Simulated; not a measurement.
# BeH2 (beryllium dihydride) at HSE06/cc-pVDZ

Aim: the electronic atomisation energy of BeH2 (beryllium dihydride) at HSE06/cc-pVDZ, from 3 runs. 

The calculation is run with an electronic-structure code.

62 further runs of the same task are left out: 62 set aside as unsound or not needed.

### Step 1. Starting point

BeH2 has 3 atoms, charge 0, and is taken as a singlet. SMILES: `[BeH2]`. Geometry: a GFN2-xTB relaxation, a rough one for these elements and not checked as a minimum.

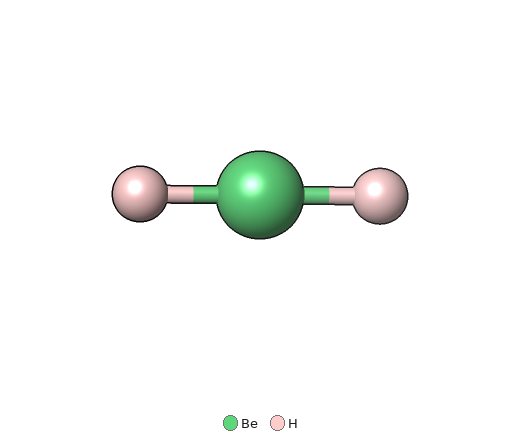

The structure, seen from a chosen angle (beryllium green, hydrogen pink).

### Step 2. A single-point energy at HSE06/cc-pVDZ

Input file in.yaml:

```yaml
basis:
  gaussian: {orbitals: cc-pVDZ}
crystal:
  periodic: [false, false, false]
  atoms:
    - {symbol: Be, position_ang: [0.000610, -0.000320, 0.000290]}
    - {symbol: H, position_ang: [0.710620, 0.942160, 0.493580]}
    - {symbol: H, position_ang: [-0.711220, -0.941840, -0.493870]}
hamiltonian: {xc: {name: HSE06}}
accuracy: high
```

On the command line:

```console
dft run in.yaml --threads 1 --pin off --max-ram 2610MiB --events-out events.jsonl --progress --plain --runs-dir runs
```

Log:

```text
Warning: RAYON_NUM_THREADS=1 ignored (pool sized by the plan → 1); use --threads N
Functional definition: HSE06
  name "HSE06"
  parameter a = 0.25
  parameter omega = 0.11/bohr
  exchange = pbe_x - a*pbe_x_sr(omega) + a*exact_x_sr(omega)
  correlation = pbe_c
435 factors; integrals over basis functions are off by at most 2.7e-9 eV
72 factors; integrals over basis functions are off by at most 9.3e-10 eV
mean field evaluation 1: about -431.3384 eV, gradient 9.0e0 eV
mean field evaluation 2: about -431.6439 eV, gradient 2.2e0 eV
mean field evaluation 4: about -431.6670 eV, gradient 9.6e-2 eV
mean field evaluation 8: about -431.6807 eV, gradient 1.6e-3 eV
mean field evaluation 16: about -431.6807 eV, gradient 2.3e-8 eV
mean field -431.68074521 eV, -15.8639747829 hartree, gradient 2.3e-8 eV, S^2 0.000000; 0 other end points of the search recorded, 0 dependent functions left out
reference -431.68074820 eV, -15.8639748927 hartree; 3, 3 occupied and 21, 21 virtual orbitals, 435 factors
Total energy: -431.68074820 eV, -15.8639748927 hartree
```

Run time: 0.7 s. Hardware: 1 thread of Arm Neoverse V1, shared host.

### Step 3. The Be atom, same level

Input file molecule.yaml:

```yaml
crystal:
  periodic: [false, false, false]
  atoms:
    - {symbol: Be, position_ang: [0.000000, 0.000000, 0.000000]}
basis:
  gaussian: {orbitals: cc-pVDZ}
hamiltonian: {xc: hse06}
accuracy: high
```

Run the same way, it converges to -14.63346 Eh (log not shown).

### Step 4. The H atom

Input file job.yaml:

```yaml
crystal:
  periodic: [false, false, false]
  atoms:
    - symbol: H
      position_ang: [0.000000, 0.000000, 0.000000]
basis:
  gaussian:
    orbitals: cc-pVDZ
magnetization:
  spin_polarized: true
  initial_magnetization: 1
hamiltonian:
  xc: hse06
accuracy: high
```

On the command line:

```console
dft run job.yaml --threads 1 --pin off --max-ram 2610MiB --events-out events.jsonl --progress --plain --runs-dir runs
```

Log, cut to the lines that bear on the results:

```text
Warning: RAYON_NUM_THREADS=1 ignored (pool sized by the plan → 1); use --threads N
[... 6 set-up lines as earlier in the session ...]
15 factors; integrals over basis functions are off by at most 4.6e-8 eV
14 factors; integrals over basis functions are off by at most 2.0e-10 eV
mean field evaluation 1: about -13.6055 eV, gradient 1.7e-1 eV
mean field evaluation 2: about -13.6054 eV, gradient 1.7e-1 eV
mean field evaluation 4: about -13.6058 eV, gradient 3.8e-3 eV
mean field evaluation 8: about -13.6058 eV, gradient 3.5e-9 eV
mean field -13.60578087 eV, -0.5000032248 hartree, gradient 3.5e-9 eV, S^2 0.750000; 0 other end points of the search recorded, 0 dependent functions left out
reference -13.60578268 eV, -0.5000032911 hartree; 1, 0 occupied and 4, 5 virtual orbitals, 15 factors
Total energy: -13.60578268 eV, -0.5000032911 hartree
```

Wall time 0.2 s (1 thread of Arm Neoverse V1, shared host).

### Step 5. What came out

At HSE06/cc-pVDZ:

| quantity | value |
| --- | --- |
| molecule: total energy | -15.86397 Eh |
| Be atom: total energy | -14.63346 Eh |
| H atom: total energy | -0.50000 Eh |
| H atom: ⟨S²⟩ | 0.750 |
| electronic atomisation energy | 6.272 eV |

Taking the molecule apart into free atoms costs 6.27 eV (605 kJ/mol), before zero-point energy and without spin-orbit coupling.
